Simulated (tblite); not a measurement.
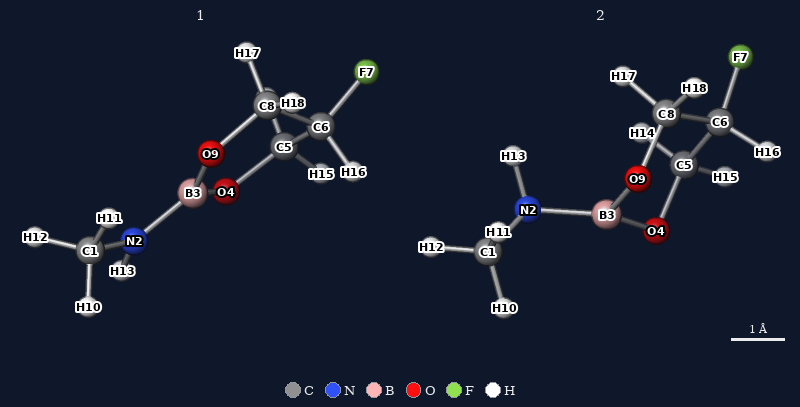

Two geometries of C₄H₉BFNO₂ (charge +1, multiplicity 2), drawn at one scale. One is the start of a relaxation, the other its converged end. The picture is a ball-and-stick view, seen from a free direction.

Level of theory: GFN2-xTB geometry optimisation, gas phase in tblite. 

> Which one is relaxed?

Structure 1 is the relaxed one. Over 119 geometry steps the energy falls by 61.8 kcal/mol. The atom that moves furthest after the best rigid fit is H13 (2.32 Å). By element the largest moves are H 2.32 Å, O 1.00 Å, F 0.65 Å, N 0.62 Å, B 0.55 Å, C 0.36 Å. Near-neighbour distances that change, for instance: B3–O4 1.491 → 1.358 Å, B3–O9 1.474 → 1.355 Å, N2–B3 1.517 → 1.434 Å, C1–N2 1.475 → 1.407 Å. Bond angles that change, for instance: C1–N2–B3 109.8° → 126.9°, B3–O4–C5 106.7° → 120.5°, B3–O9–C8 108.0° → 120.3°. Cost: 0.86 s on 1 thread of Arm Neoverse V1, on a shared host.
